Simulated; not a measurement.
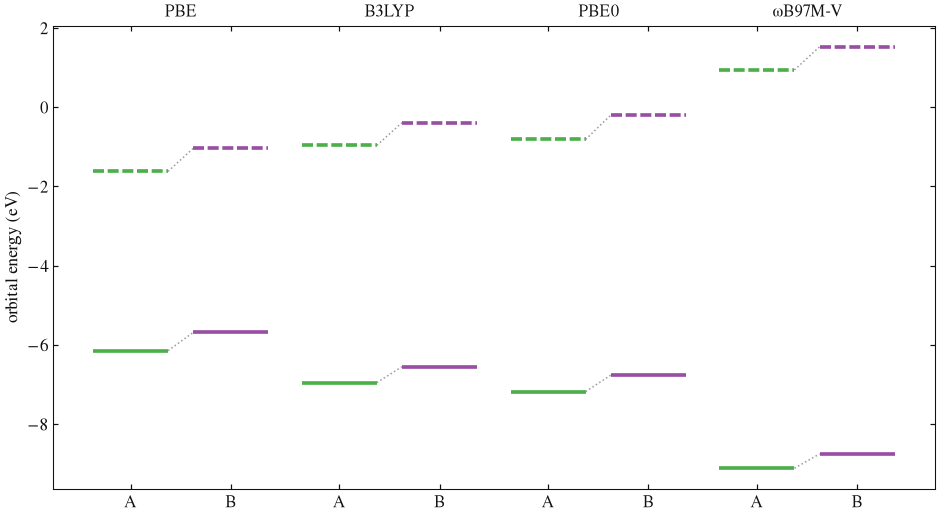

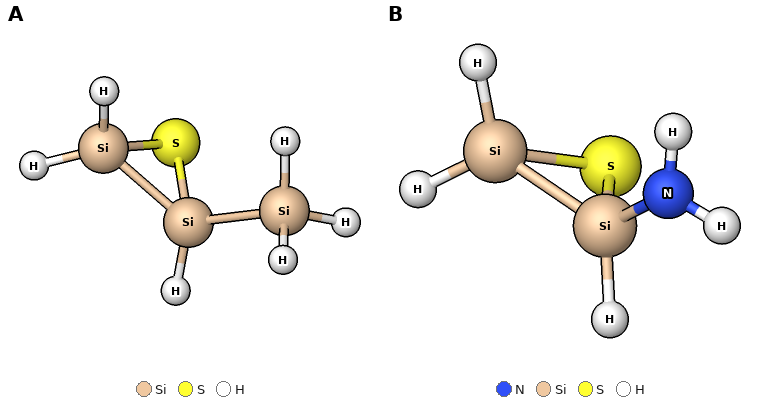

One change: A, Si₃H₆S (SMILES [SiH3][Si@H]1[SiH2]S1), becomes B, Si₂NH₅S (SMILES N[Si@H]1[SiH2]S1). SiH₃ on Si is replaced by NH₂. HOMO (solid) and LUMO (dashed) computed in def2-TZVPP at PBE0-D4/def2-TZVP geometries, both minima by their frequencies, gas phase. Empty levels above zero depend strongly on the basis.

### What does the change do to HOMO and LUMO?

PBE: the HOMO rises by 0.46 eV, the LUMO rises by 0.58 eV, and the separation goes from 4.52 to 4.65 eV. B3LYP: the HOMO rises by 0.40 eV, the LUMO rises by 0.57 eV, and the separation goes from 5.99 to 6.16 eV. PBE0: the HOMO rises by 0.41 eV, the LUMO rises by 0.61 eV, and the separation goes from 6.36 to 6.56 eV. ωB97M-V: the HOMO rises by 0.36 eV, the LUMO rises by 0.58 eV, and the separation goes from 10.05 to 10.27 eV.

### Do the functionals agree on the effect?

They agree on the direction for both levels; the HOMO shift lies between 0.36 and 0.46 eV and the LUMO shift between 0.57 and 0.61 eV, while the separations themselves differ by up to 5.6 eV between functionals.
